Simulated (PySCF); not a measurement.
# NMR shielding calculation of C9H16O4

The run: NMR shielding calculation of C9H16O4. Method and program: GIAO PBE0/6-31G* NMR shielding, non-relativistic, gas phase (PySCF 2.14.0).

The geometry comes from this level: GFN2-xTB. Figures and captions count atoms from 1; the log counts them from 0 in places.

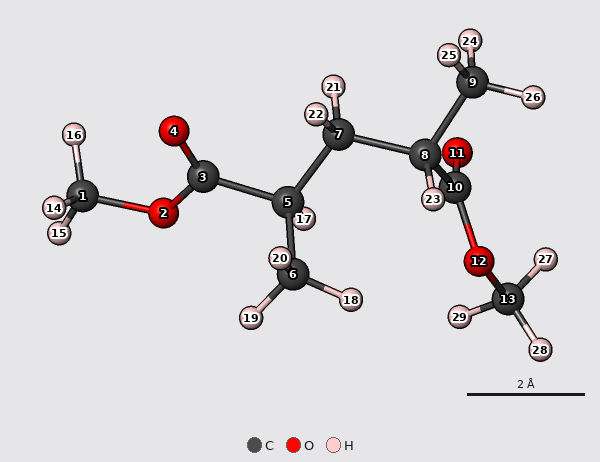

Figure 1. The structure (ball-and-stick view, seen at a tilt; atoms are numbered from 1 in the order of the input).

Summary

```json
{"quantity": "outcome", "value": "converged"}
{"quantity": "total energy", "value": "−652.765493 hartree"}
{"quantity": "HOMO", "value": "−7.55 eV"}
{"quantity": "LUMO", "value": "0.62 eV"}
{"quantity": "dipole moment", "value": "2.42 D"}
{"quantity": "isotropic shielding, C", "value": "28.9 to 178.7 ppm"}
{"quantity": "isotropic shielding, O", "value": "−42.7 to 171.7 ppm"}
{"quantity": "isotropic shielding, H", "value": "28.0 to 31.5 ppm"}
{"quantity": "hardware", "value": "1 CPU thread, shared host"}
{"quantity": "wall time", "value": "55 s"}
{"quantity": "peak memory", "value": "1.3 GiB"}
```

The input
```
{"job": {"xc": "PBE0", "basis": "6-31G*", "kind": "nmr", "pop": false}, "charge": 0, "multiplicity": 1}
C     -4.310100    -0.704695    -1.080859
O     -2.889314    -0.728049    -1.036461
C     -2.321507    -0.174327     0.041058
O     -2.946681     0.330420     0.935100
C     -0.810029    -0.313724    -0.009078
C     -0.458700    -1.655276     0.643761
C     -0.174076     0.884531     0.702389
C      1.354309     0.812831     0.799609
C      1.912506     2.104552     1.398342
C      1.931252     0.626167    -0.590014
O      1.827118     1.406054    -1.498441
O      2.588810    -0.538372    -0.685353
C      3.174687    -0.839374    -1.945092
H     -4.724758    -1.178326    -0.188820
H     -4.596568    -1.252067    -1.975026
H     -4.669144     0.325114    -1.129907
H     -0.512013    -0.338081    -1.060957
H      0.599488    -1.870389     0.524315
H     -1.025029    -2.457443     0.175386
H     -0.700752    -1.630923     1.703944
H     -0.441771     1.792327     0.157718
H     -0.596277     0.957879     1.706125
H      1.656468    -0.038248     1.412960
H      1.712123     2.938940     0.730655
H      1.445850     2.302986     2.359722
H      2.987769     2.026146     1.542204
H      3.661123     0.047199    -2.355731
H      3.898800    -1.630894    -1.768968
H      2.406512    -1.177005    -2.643800
```

The first line tells a small driver script what to run in PySCF; the rest is the geometry in Å.

Launch command:
```bash
OMP_NUM_THREADS=1 python <driver script> task.json out
```

Output
```
coarse grid: 24040 points
cycle   1  E = -652.5911654333  dE =  1.978e+00  |g| = 1.209e+00  |ddm| = 4.932e+00
cycle   2  E = -652.0166462756  dE =  5.745e-01  |g| = 2.127e+00  |ddm| = 2.459e+00
cycle   3  E = -652.8536710739  dE = -8.370e-01  |g| = 3.558e-01  |ddm| = 1.780e+00
cycle   4  E = -652.8780019870  dE = -2.433e-02  |g| = 1.034e-01  |ddm| = 3.517e-01
cycle   5  E = -652.8797513579  dE = -1.749e-03  |g| = 3.120e-02  |ddm| = 8.446e-02
cycle   6  E = -652.8799721617  dE = -2.208e-04  |g| = 6.443e-03  |ddm| = 3.346e-02
cycle   7  E = -652.8799808795  dE = -8.718e-06  |g| = 2.143e-03  |ddm| = 7.188e-03
final grid: 231656 points
cycle   8  E = -652.7654270664  dE = -5.239e-05  |g| = 1.737e-02  |ddm| = 4.546e-02
cycle   9  E = -652.7653504574  dE =  7.661e-05  |g| = 2.645e-02  |ddm| = 3.400e-02
cycle  10  E = -652.7654899925  dE = -1.395e-04  |g| = 3.544e-03  |ddm| = 2.099e-02
cycle  11  E = -652.7654924235  dE = -2.431e-06  |g| = 6.500e-04  |ddm| = 2.778e-03
cycle  12  E = -652.7654924994  dE = -7.598e-08  |g| = 1.937e-04  |ddm| = 6.299e-04
cycle  13  E = -652.7654925068  dE = -7.390e-09  |g| = 4.152e-05  |ddm| = 1.775e-04
cycle  14  E = -652.7654925072  dE = -3.879e-10  |g| = 1.078e-05  |ddm| = 5.337e-05
```

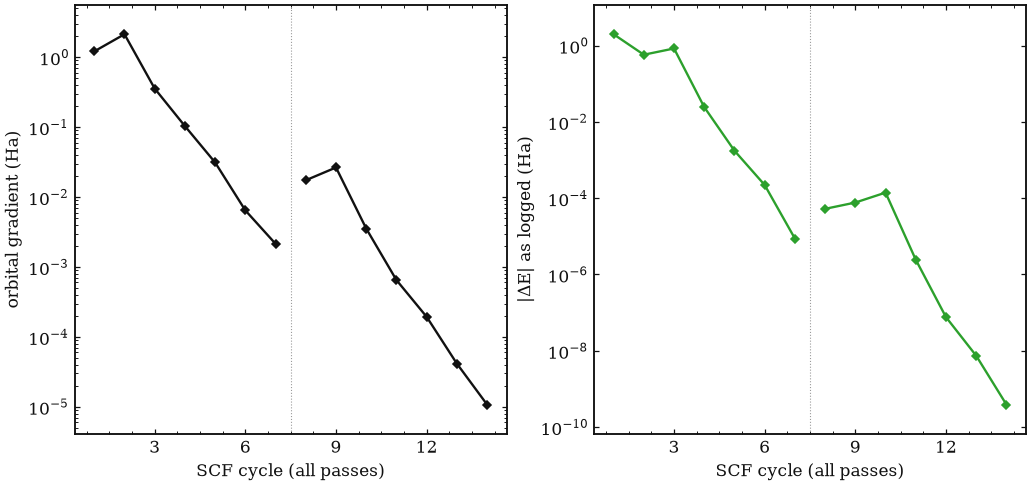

Figure 2. Convergence of the self-consistent field: orbital gradient and size of the energy change against the SCF cycle. The dotted line marks the change from a coarse to the final integration grid. The first 7 cycles use a coarse grid, the final grid takes over at cycle 8, and the field converges after 14 cycles in all.

```
converged SCF energy = -652.7654925072

GIAO shielding tensors (ppm)
atom      isotropic    diamagn.    paramagn.     s11        s22        s33       span
  0 C      145.743     239.538     -93.795    117.653    132.009    187.567     69.913
  1 O      171.746     398.060    -226.314      8.300    241.705    265.234    256.934
  2 C       29.072     253.729    -224.657    -59.326     57.306     89.237    148.563
  3 O      -42.747     400.763    -443.510   -297.977   -176.134    345.870    643.846
  4 C      157.662     249.931     -92.269    143.165    150.904    178.918     35.753
  5 C      178.708     251.522     -72.814    167.797    173.768    194.559     26.762
  6 C      158.696     248.889     -90.194    143.021    156.942    176.124     33.103
  7 C      158.528     249.100     -90.572    146.399    152.875    176.310     29.912
  8 C      176.384     246.964     -70.580    164.484    168.805    195.862     31.378
  9 C       28.888     251.753    -222.866    -62.810     58.730     90.743    153.553
 10 O      -34.924     401.878    -436.803   -281.950   -179.766    356.943    638.892
 11 O      162.668     398.849    -236.181     -3.202    235.749    255.457    258.660
 12 C      146.842     243.101     -96.260    117.658    134.356    188.511     70.853
 13 H       28.489      26.317       2.172     24.467     26.612     34.389      9.922
 14 H       28.909      27.411       1.499     25.081     27.389     34.259      9.178
 15 H       28.626      26.684       1.941     24.445     26.710     34.723     10.278
 16 H       30.055      35.877      -5.822     25.655     31.823     32.686      7.031
 17 H       30.684      33.695      -3.012     25.207     30.989     35.855     10.649
 18 H       31.219      32.540      -1.321     26.584     29.914     37.159     10.575
 19 H       31.527      33.254      -1.727     28.518     29.275     36.789      8.271
 20 H       30.439      34.872      -4.433     26.121     31.194     34.001      7.880
 21 H       30.354      34.844      -4.489     25.318     30.912     34.833      9.515
 22 H       29.748      34.454      -4.706     27.170     29.766     32.307      5.137
 23 H       30.956      30.174       0.782     27.282     29.672     35.915      8.633
 24 H       31.413      30.097       1.315     26.838     29.710     37.690     10.852
 25 H       31.197      29.065       2.132     26.355     29.195     38.041     11.686
 26 H       28.042      27.442       0.601     24.040     26.401     33.685      9.645
 27 H       28.947      28.284       0.663     25.080     27.256     34.503      9.423
 28 H       28.878      29.487      -0.610     24.069     27.784     34.779     10.710
```

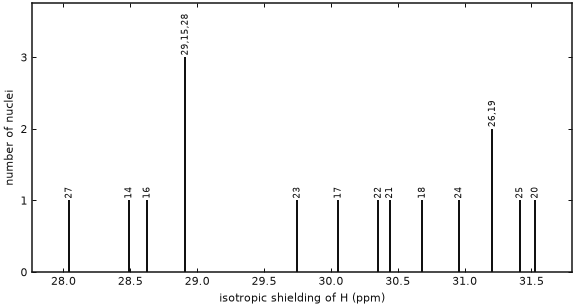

Figure 3. Isotropic shieldings of the hydrogen nuclei in this fixed geometry, labelled by atom number; shielding grows to the right, so chemical shift grows to the left. The least shielded is H27 (28.0 ppm), the most shielded H20 (31.5 ppm).

Hardware used: one thread of Arm Neoverse V1. The machine was shared with other jobs.
